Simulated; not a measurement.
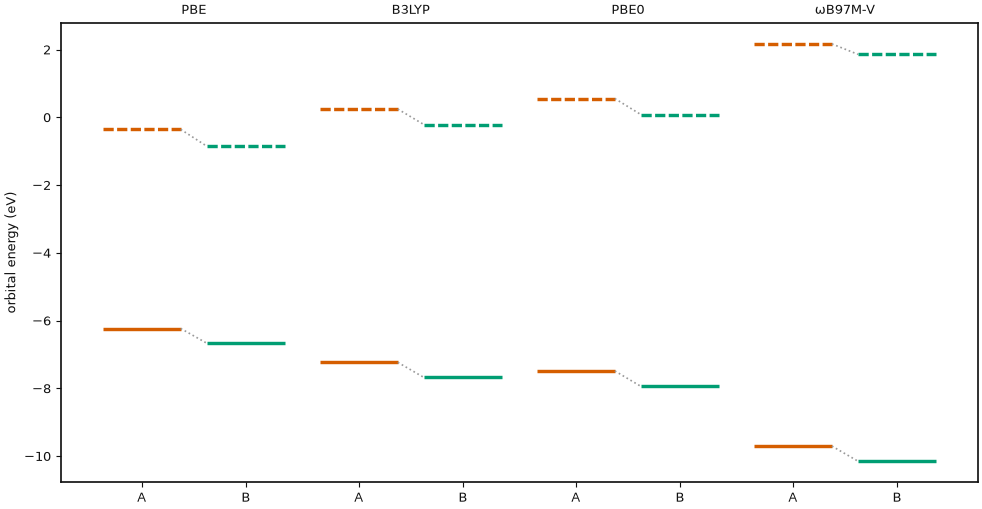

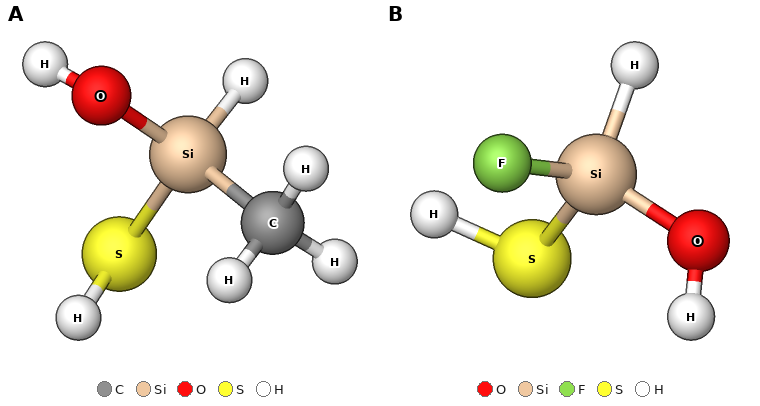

One change: A, CH₆OSSi (SMILES C[Si@H](O)S), becomes B, SiH₃SOF (SMILES O[Si@H](F)S). CH₃ on Si is replaced by F. HOMO (solid) and LUMO (dashed) computed in def2-TZVPP at PBE0-D4/def2-TZVP geometries, both minima by their frequencies, gas phase. Empty levels above zero depend strongly on the basis.

**What does the change do to HOMO and LUMO?**

PBE: the HOMO falls by 0.43 eV, the LUMO falls by 0.50 eV, and the separation goes from 5.88 to 5.82 eV. B3LYP: the HOMO falls by 0.44 eV, the LUMO falls by 0.46 eV, and the separation goes from 7.48 to 7.46 eV. PBE0: the HOMO falls by 0.46 eV, the LUMO falls by 0.47 eV, and the separation goes from 8.04 to 8.02 eV. ωB97M-V: the HOMO falls by 0.45 eV, the LUMO falls by 0.31 eV, and the separation goes from 11.87 to 12.01 eV.

**Do the functionals agree on the effect?**

They agree on the direction for both levels; the HOMO shift lies between −0.46 and −0.43 eV and the LUMO shift between −0.50 and −0.31 eV, while the separations themselves differ by up to 6.2 eV between functionals.
